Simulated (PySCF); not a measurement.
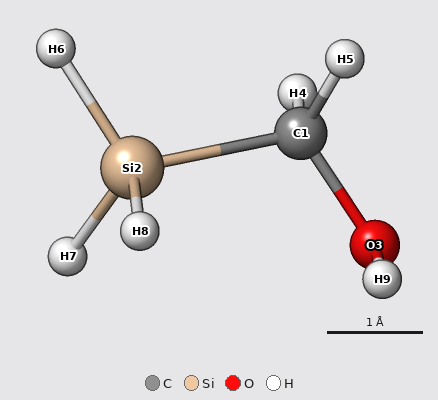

Fig. 1: The structure (ball-and-stick view, seen at a tilt; atoms are numbered from 1 in the order of the input).

## Excited-state calculation of CH6OSi

- system: CH6OSi
- method: TDDFT CAM-B3LYP/def2-SVPD, vertical, gas phase, core orbitals frozen in the response (PySCF 2.14.0)

The geometry comes from this level: PBE0-D3(BJ)/def2-SVP.

### Input
```
{"job": {"kind": "uv", "xc": "CAM-B3LYP", "basis": "def2-SVPD", "nstates": 6, "ntriplets": 2, "ip": true}, "charge": 0, "multiplicity": 1}
C      0.427276     0.363938    -0.680811
Si    -0.322397    -0.017168     1.024996
O     -0.209895    -0.364758    -1.708322
H      0.282711     1.433636    -0.906388
H      1.525702     0.209194    -0.665222
H      0.398056     0.707298     2.118320
H     -1.770181     0.347394     1.053220
H     -0.206012    -1.491868     1.262984
H     -0.057919    -1.302230    -1.550158
```

The first line tells a small driver script what to run in PySCF; the rest is the geometry in Å.

Run on 1 CPU thread, shared host.

Launched with:
```bash
OMP_NUM_THREADS=1 python <driver script> task.json out
```

### The program's output
```
coarse grid: 7520 points
cycle   1  E = -406.0705149066  dE =  1.387e-02  |g| = 5.536e-01  |ddm| = 3.046e+00
cycle   2  E = -406.0356201375  dE =  3.489e-02  |g| = 7.256e-01  |ddm| = 9.311e-01
cycle   3  E = -406.1315759109  dE = -9.596e-02  |g| = 3.712e-02  |ddm| = 5.187e-01
cycle   4  E = -406.1318722945  dE = -2.964e-04  |g| = 7.823e-03  |ddm| = 6.479e-02
cycle   5  E = -406.1318888450  dE = -1.655e-05  |g| = 2.394e-03  |ddm| = 1.991e-02
cycle   6  E = -406.1318903865  dE = -1.541e-06  |g| = 7.678e-04  |ddm| = 4.288e-03
final grid: 66576 points
cycle   7  E = -406.1942194295  dE = -1.254e-05  |g| = 2.395e-03  |ddm| = 2.147e-02
cycle   8  E = -406.1942195955  dE = -1.660e-07  |g| = 2.338e-03  |ddm| = 5.155e-03
cycle   9  E = -406.1942208812  dE = -1.286e-06  |g| = 1.751e-04  |ddm| = 2.201e-03
cycle  10  E = -406.1942208846  dE = -3.317e-09  |g| = 1.477e-04  |ddm| = 2.538e-04
cycle  11  E = -406.1942208888  dE = -4.242e-09  |g| = 8.370e-06  |ddm| = 1.168e-04
cycle  12  E = -406.1942208889  dE = -4.229e-11  |g| = 2.905e-06  |ddm| = 2.192e-05
```

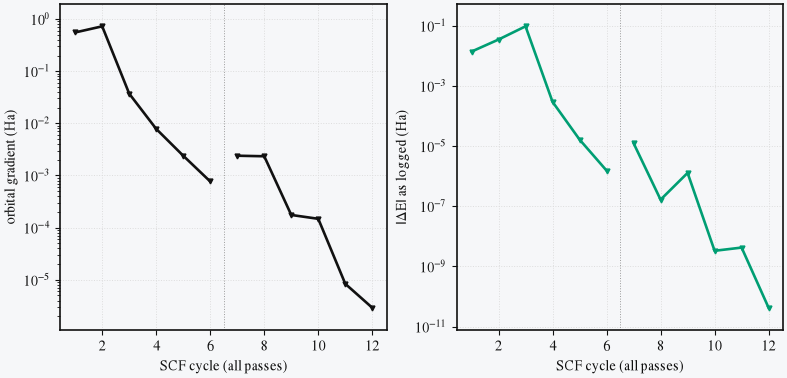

Fig. 2: Convergence of the self-consistent field: orbital gradient and size of the energy change against the SCF cycle. The dotted line marks the change from a coarse to the final integration grid. The first 6 cycles use a coarse grid, the final grid takes over at cycle 7, and the field converges after 12 cycles in all.

```
converged SCF energy = -406.1942208889

Static polarisability (au): isotropic 47.718, principal 44.006 46.614 52.535

Singlet excitations
state   eV       nm        f      main configurations
  1   6.4627    191.8   0.00176   H->L 0.83, H->L+1 0.08
  2   7.4148    167.2   0.02819   H->L+2 0.66, H->L+1 0.17, H->L 0.12
  3   8.0254    154.5   0.12801   H->L+1 0.48, H->L+4 0.22, H->L+2 0.21
  4   8.0849    153.4   0.00175   H->L+3 0.92
  5   8.2992    149.4   0.00827   H-1->L 0.63, H->L+4 0.11
  6   8.3959    147.7   0.02703   H->L+4 0.58, H->L+1 0.12, H-1->L 0.10

Triplet excitations (Tamm-Dancoff, eV): 6.1264 7.0153
Vertical ionisation energy (delta-SCF) = 10.1132 eV
```

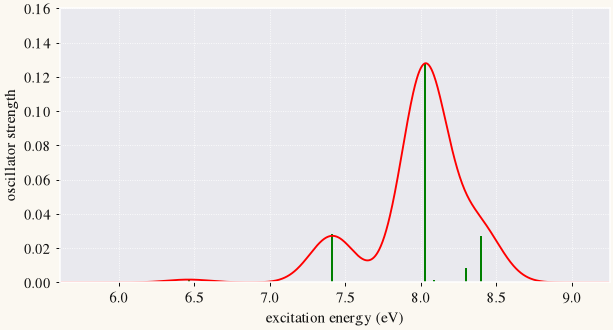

Fig. 3: Computed excitations as sticks (degenerate states added up, dark ones marked on the axis), with a Gaussian envelope of 0.35 eV full width at half maximum, scaled to the tallest. Of the 6 states the lowest lies at 6.46 eV (f = 0.002); the strongest line is at 8.03 eV, or 154 nm (f = 0.128).

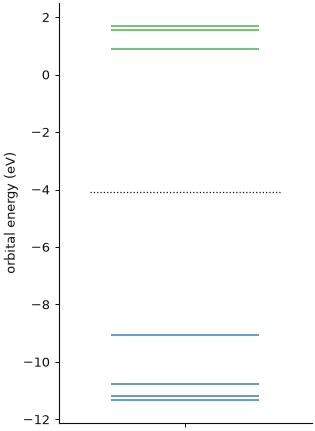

Fig. 4: Orbital energies near the frontier; the dotted line parts filled from empty levels, and levels within 0.02 eV of each other stand side by side. Highest filled −9.06 eV, lowest empty 0.91 eV, 9.97 eV apart.

### Results in brief

- outcome: converged
- total energy: −406.194221 hartree
- HOMO: −9.06 eV
- LUMO: 0.91 eV
- dipole moment: 1.37 D
- mean polarisability: 47.72 a.u.
- vertical ionisation energy: 10.11 eV
- lowest singlet excitation: 6.46 eV
- wall time: 19 s
- peak memory: 0.54 GiB

Hardware: one thread of Arm Neoverse N1. The machine was shared with other jobs.
